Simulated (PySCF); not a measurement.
# ReO4−: NMR shieldings

What do calculations give for the NMR shieldings of ReO4− (`[O]=[Re-](=[O])(=[O])=[O]`)?

Computed with PySCF 2.14.0 and routines of our own; the level stands in each step. Atoms count from 0.

4 further runs of the same task are left out: 4 for a known fault of the program.

## (1) The system as given

5 atoms, charge -1, multiplicity 1; geometry from: GFN2-xTB.

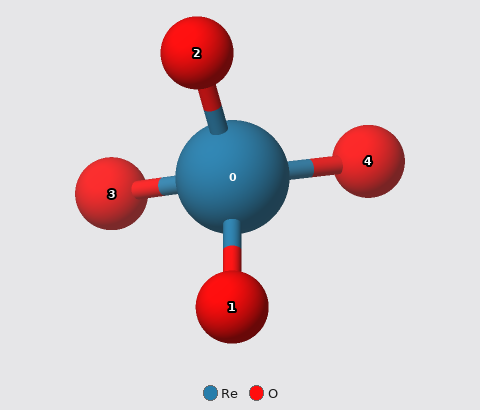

The starting geometry (rhenium blue, oxygen red); sticks join atoms by distance alone.

## (2) Geometry optimisation at PBE0-D3(BJ)/def2-SVP

The job: settings as JSON, then the geometry in Å.

```
{"job": {"xc": "PBE0", "basis": "def2-SVP", "d3": "d3bj", "grid": 1, "maxiter": 30, "shake": 0.03, "kind": "geom"}, "charge": -1, "multiplicity": 1}
Re     0.061200    -0.076620     0.012520
O     -0.006800    -0.031000     1.686250
O      1.531990     0.003100    -0.599840
O     -0.705460     1.392600    -0.555700
O     -0.806090    -1.398550    -0.605340
```

Launch:

```sh
$ OMP_NUM_THREADS=1 python heavy_run.py task.json out
```

The driver reads the jobs from task.json and runs them one after another.

The program printed:

```text
step   0  E = -378.81608215  max force = 0.189049
step   1  E = -378.84349597  max force = 0.043266
step   2  E = -378.84771348  max force = 0.023658
step   3  E = -378.84806032  max force = 0.007128
step   4  E = -378.84813057  max force = 0.001052
step   5  E = -378.84813296  max force = 0.000400
optimisation converged
```

It took 25 s on 1 thread of Arm Neoverse V1, shared host; peak memory 0.34 GiB.

The steps of the relaxation:

```tsv
step	energy from step 0 (eV)	largest force component (eV/Å)
0	0.0000	9.7213
1	-0.7460	2.2248
2	-0.8607	1.2165
3	-0.8702	0.3665
4	-0.8721	0.0541
5	-0.8721	0.0206
```

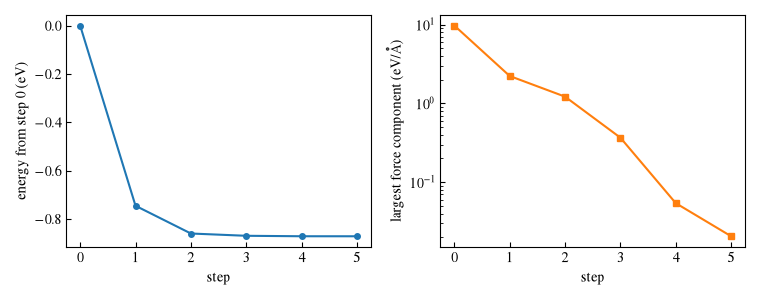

Energy and force, step by step.

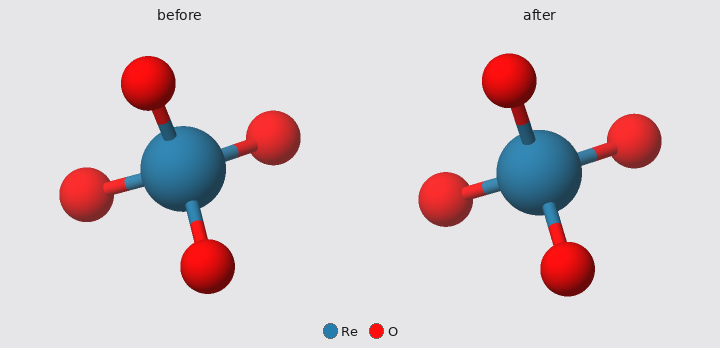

Before and after, at one scale.

Distances of close pairs at the start and the end, largest changes first:

```tsv
bond	before (Å)	after (Å)	change (Å)
Re0–O2	1.595	1.729	+0.134
Re0–O1	1.676	1.729	+0.053
Re0–O4	1.697	1.729	+0.032
Re0–O3	1.752	1.729	-0.023
```

The next job starts from the end point, and lists it.

```tsv
at the end point	value
point group (found at 0.08 Å tolerance)	Td
rotational constants (GHz, main isotopes)	3.964, 3.963, 3.960
```

## (3) NMR shieldings: PBE0/pcSseg-1 Re:us-x2c-TZVPall-2c, spin–orbit

The job: settings as JSON, then the geometry in Å.

```
{"job": {"xc": "PBE0", "basis": {"default": "pcSseg-1", "Re": "us-x2c-TZVPall-2c"}, "rel": "so", "kind": "hnmr"}, "charge": -1, "multiplicity": 1}
Re     0.014294    -0.022082    -0.012445
O      0.028768    -0.040382     1.716615
O      1.639952    -0.042083    -0.600802
O     -0.781764     1.409224    -0.567899
O     -0.826411    -1.415147    -0.597579
```

Level: PBE0/pcSseg-1 Re:us-x2c-TZVPall-2c GIAO NMR shielding, X2C with spin-orbit coupling, screened-nuclear two-electron part, Gaussian nuclei, gas phase.

The program printed:

```text
spin-free SCF
coarse grid: 29656 points
cycle   1  E = -16992.1373590596  dE =  1.258e+00  |g| = 3.663e+00  |ddm| = 3.132e+00
cycle   2  E = -16979.0300531897  dE =  1.311e+01  |g| = 1.004e+01  |ddm| = 9.091e+00
cycle   3  E = -16994.0417620449  dE = -1.501e+01  |g| = 1.570e+00  |ddm| = 6.866e+00
cycle   4  E = -16994.4170411441  dE = -3.753e-01  |g| = 3.577e-01  |ddm| = 7.381e-01
cycle   5  E = -16994.4237488966  dE = -6.708e-03  |g| = 1.931e-01  |ddm| = 2.100e-01
cycle   6  E = -16994.4281486789  dE = -4.400e-03  |g| = 9.469e-02  |ddm| = 1.114e-01
cycle   7  E = -16994.4298283279  dE = -1.680e-03  |g| = 1.609e-02  |ddm| = 5.267e-02
cycle   8  E = -16994.4298695696  dE = -4.124e-05  |g| = 1.307e-03  |ddm| = 9.662e-03
cycle   9  E = -16994.4298696286  dE = -5.908e-08  |g| = 8.168e-04  |ddm| = 8.041e-04
final grid: 60424 points
cycle  10  E = -16994.4179471244  dE = -1.415e-05  |g| = 2.851e-03  |ddm| = 2.154e-03
cycle  11  E = -16994.4179365075  dE =  1.062e-05  |g| = 8.200e-03  |ddm| = 5.603e-03
cycle  12  E = -16994.4179483883  dE = -1.188e-05  |g| = 2.321e-04  |ddm| = 4.325e-03
cycle  13  E = -16994.4179483747  dE =  1.364e-08  |g| = 3.796e-04  |ddm| = 2.892e-04
cycle  14  E = -16994.4179483987  dE = -2.400e-08  |g| = 9.957e-06  |ddm| = 1.920e-04
cycle  15  E = -16994.4179483987  dE =  3.638e-12  |g| = 1.436e-06  |ddm| = 7.150e-06
converged SCF energy = -16994.4179483987
two-component SCF
cycle   1  E = -16986.4832928812  dE = -1.699e+04  |FDS-SDF| = 3.375e+02
cycle   2  E = -17007.4669278509  dE = -2.098e+01  |FDS-SDF| = 1.432e+00
cycle   3  E = -17007.4709895664  dE = -4.062e-03  |FDS-SDF| = 7.119e-02
cycle   4  E = -17007.4709721885  dE =  1.738e-05  |FDS-SDF| = 5.513e-02
cycle   5  E = -17007.4711015656  dE = -1.294e-04  |FDS-SDF| = 3.248e-02
cycle   6  E = -17007.4712612811  dE = -1.597e-04  |FDS-SDF| = 4.929e-03
cycle   7  E = -17007.4712708193  dE = -9.538e-06  |FDS-SDF| = 1.580e-03
cycle   8  E = -17007.4712725939  dE = -1.775e-06  |FDS-SDF| = 5.061e-04
cycle   9  E = -17007.4712726970  dE = -1.031e-07  |FDS-SDF| = 1.189e-04
cycle  10  E = -17007.4712727101  dE = -1.307e-08  |FDS-SDF| = 6.270e-05
converged, E = -17007.4712727101

Field gradients (au) and densities at the nuclei (bohr^-3)
atom        Vxx        Vyy        Vzz        centre      nuclear mean
  0 Re    -0.0060    -0.0171     0.0231    1509390.693    1422730.799
  1 O     -0.1339    -0.1351     0.2691        282.879        282.878
  2 O     -0.1346    -0.1350     0.2695        282.879        282.878
  3 O     -0.1333    -0.1355     0.2688        282.878        282.878
  4 O     -0.1333    -0.1347     0.2680        282.878        282.878
without picture change
  0 Re                           0.0259                   3930554.005

Core orbital energies (eV)
atom   shell        mean    spread
  0 Re 1s       -71556.531   0.000
  0 Re 2s       -12438.446   0.000
  0 Re 3s        -2893.909   0.000
  0 Re 4s         -610.063   0.000
  0 Re 5s          -86.884   0.000
  0 Re 2p1/2    -11895.536   0.000
  0 Re 2p3/2    -10459.981   0.000
  0 Re 3p1/2     -2652.087   0.000
  0 Re 3p3/2     -2338.514   0.000
  0 Re 4p1/2      -508.830   0.000
  0 Re 4p3/2      -435.430   0.000
  0 Re 5p1/2       -55.644   0.000
  0 Re 5p3/2       -44.675   0.001
  0 Re 3d3/2     -1934.071   0.000
  0 Re 3d5/2     -1866.324   0.001
  0 Re 4d3/2      -269.254   0.000
  0 Re 4d5/2      -255.534   0.004
  0 Re 4f5/2       -44.922   0.007
  0 Re 4f7/2       -42.455   0.014

Shielding tensors (ppm)
atom      isotropic    diamagn.    paramagn.     s11        s22        s33       span
  0 Re     3401.99     7906.05    -4504.05    3395.19    3403.48    3407.31      12.11
  1 O      -320.57      398.03     -718.60    -384.63    -383.48    -193.59     191.03
  2 O      -320.43      398.01     -718.45    -384.08    -383.56    -193.66     190.42
  3 O      -320.66      398.04     -718.70    -384.83    -383.58    -193.58     191.25
  4 O      -320.60      398.02     -718.62    -384.59    -383.69    -193.52     191.06
```

It took 4.3 min on 1 thread of Arm Neoverse V1, shared host; peak memory 1.1 GiB.

From this job:

```tsv
quantity	value
energy from spin-orbit coupling	-13.0533 Eh
```

## (4) NMR shieldings: PBE0/pcSseg-1 Re:us-x2c-TZVPall-2c, spin-free

The job: settings as JSON, then the geometry in Å.

```
{"job": {"xc": "PBE0", "basis": {"default": "pcSseg-1", "Re": "us-x2c-TZVPall-2c"}, "rel": "sf", "kind": "hnmr"}, "charge": -1, "multiplicity": 1}
Re     0.014294    -0.022082    -0.012445
O      0.028768    -0.040382     1.716615
O      1.639952    -0.042083    -0.600802
O     -0.781764     1.409224    -0.567899
O     -0.826411    -1.415147    -0.597579
```

Method: PBE0/pcSseg-1 Re:us-x2c-TZVPall-2c GIAO NMR shielding, spin-free X2C, Gaussian nuclei, gas phase.

The program printed:

```text
spin-free SCF
coarse grid: 29656 points
cycle   1  E = -16992.1373590596  dE =  1.258e+00  |g| = 3.663e+00  |ddm| = 3.132e+00
cycle   2  E = -16979.0300531897  dE =  1.311e+01  |g| = 1.004e+01  |ddm| = 9.091e+00
cycle   3  E = -16994.0417620449  dE = -1.501e+01  |g| = 1.570e+00  |ddm| = 6.866e+00
cycle   4  E = -16994.4170411441  dE = -3.753e-01  |g| = 3.577e-01  |ddm| = 7.381e-01
cycle   5  E = -16994.4237488966  dE = -6.708e-03  |g| = 1.931e-01  |ddm| = 2.100e-01
cycle   6  E = -16994.4281486789  dE = -4.400e-03  |g| = 9.469e-02  |ddm| = 1.114e-01
cycle   7  E = -16994.4298283279  dE = -1.680e-03  |g| = 1.609e-02  |ddm| = 5.267e-02
cycle   8  E = -16994.4298695696  dE = -4.124e-05  |g| = 1.307e-03  |ddm| = 9.662e-03
cycle   9  E = -16994.4298696286  dE = -5.908e-08  |g| = 8.168e-04  |ddm| = 8.041e-04
final grid: 60424 points
cycle  10  E = -16994.4179471244  dE = -1.415e-05  |g| = 2.851e-03  |ddm| = 2.154e-03
cycle  11  E = -16994.4179365075  dE =  1.062e-05  |g| = 8.200e-03  |ddm| = 5.603e-03
cycle  12  E = -16994.4179483883  dE = -1.188e-05  |g| = 2.321e-04  |ddm| = 4.325e-03
cycle  13  E = -16994.4179483747  dE =  1.364e-08  |g| = 3.796e-04  |ddm| = 2.892e-04
cycle  14  E = -16994.4179483987  dE = -2.400e-08  |g| = 9.957e-06  |ddm| = 1.920e-04
cycle  15  E = -16994.4179483987  dE =  3.638e-12  |g| = 1.436e-06  |ddm| = 7.150e-06
converged SCF energy = -16994.4179483987
check of the scalar solution
cycle   1  E = -16994.4179483987  dE = -1.699e+04  |FDS-SDF| = 1.437e-06
cycle   2  E = -16994.4179483986  dE =  1.055e-10  |FDS-SDF| = 1.926e-06
converged, E = -16994.4179483986

Field gradients (au) and densities at the nuclei (bohr^-3)
atom        Vxx        Vyy        Vzz        centre      nuclear mean
  0 Re    -0.0058    -0.0166     0.0224    1501748.909    1415210.250
  1 O     -0.1271    -0.1283     0.2555        282.878        282.877
  2 O     -0.1277    -0.1282     0.2559        282.878        282.877
  3 O     -0.1265    -0.1286     0.2551        282.878        282.877
  4 O     -0.1265    -0.1279     0.2544        282.878        282.877
without picture change
  0 Re                           0.0265                   3931126.015

Core orbital energies (eV)
atom   shell        mean    spread
  0 Re 1s       -71570.959   0.000
  0 Re 2s       -12441.894   0.000
  0 Re 3s        -2895.017   0.000
  0 Re 4s         -610.401   0.000
  0 Re 5s          -86.960   0.000
  0 Re 2p       -10895.787   0.000
  0 Re 3p        -2434.613   0.000
  0 Re 4p         -457.888   0.000
  0 Re 5p          -47.998   0.001
  0 Re 3d        -1893.838   0.000
  0 Re 4d         -261.132   0.004
  0 Re 4f          -43.644   0.025

Shielding tensors (ppm)
atom      isotropic    diamagn.    paramagn.     s11        s22        s33       span
  0 Re     -218.70     9068.49    -9287.19    -224.20    -217.58    -214.33       9.87
  1 O      -323.80      397.87     -721.68    -370.49    -369.32    -231.60     138.88
  2 O      -323.69      397.85     -721.54    -369.97    -369.44    -231.66     138.31
  3 O      -323.89      397.88     -721.77    -370.67    -369.39    -231.60     139.06
  4 O      -323.81      397.86     -721.67    -370.42    -369.50    -231.51     138.91
```

It took 50 s on 1 thread of Arm Neoverse V1, shared host; peak memory 1.1 GiB.

## (5) Shieldings side by side

```tsv
run	Re0	O2	O1	O3	O4	time
step 3, PBE0/pcSseg-1 Re:us-x2c-TZVPall-2c, spin–orbit	3402.0	-320.4	-320.6	-320.7	-320.6	4.3 min
step 4, PBE0/pcSseg-1 Re:us-x2c-TZVPall-2c, spin-free	-218.7	-323.7	-323.8	-323.9	-323.8	50 s
```

## (6) Outcome

| quantity | value |
| --- | --- |
| point group | Td |
| rotational constants (main isotopes) | 3.96, 3.96, 3.96 GHz |
| energy from spin-orbit coupling (step 3, PBE0/pcSseg-1 Re:us-x2c-TZVPall-2c, spin–orbit) | -13.0533 Eh |
| shieldings (step 3, PBE0/pcSseg-1 Re:us-x2c-TZVPall-2c, spin–orbit) | Re0 3402.0, O1 -320.6, O2 -320.4, O3 -320.7, O4 -320.6 ppm |
| shieldings (step 4, PBE0/pcSseg-1 Re:us-x2c-TZVPall-2c, spin-free) | Re0 -218.7, O1 -323.8, O2 -323.7, O3 -323.9, O4 -323.8 ppm |

**Reading.** The start was shaken at random, so part of the energy gained undoes that. The optimisation took 5 steps and gained 0.872 eV; among the close pairs (by a distance rule), Re0–O2 changed most, from 1.595 to 1.729 Å. No frequency check was run at this level, so the end point may be a saddle. A contracted two-component basis is stiff near heavy nuclei, so the absolute shieldings of the heavy atoms from it are rough. Re0 moves most between the runs, by 3621 ppm; the labels say what changes from run to run.
